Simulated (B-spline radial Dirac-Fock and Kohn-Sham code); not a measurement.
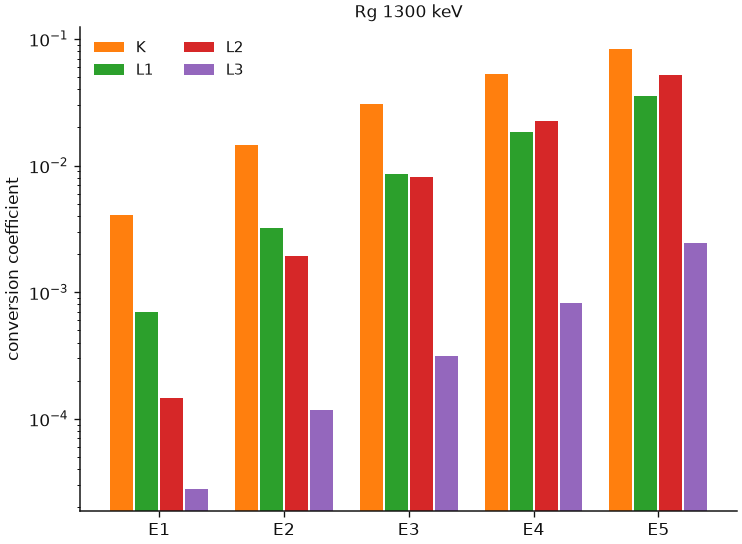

**Figure.** Internal conversion coefficients by shell for electric multipoles at a transition energy of 1300 keV (K and L shells). It refers to roentgenium (Z = 111). The calculation used a Dirac–Hartree–Slater potential of the neutral atom, no hole, surface-current nucleus (a B-spline radial atomic code).

What can be read from it?

The shells shown sum to 0.00494 (E1), 0.0197 (E2), 0.0476 (E3), 0.0942 (E4), 0.173 (E5). The largest bar is K for E1, K for E2, K for E3, K for E4, K for E5.
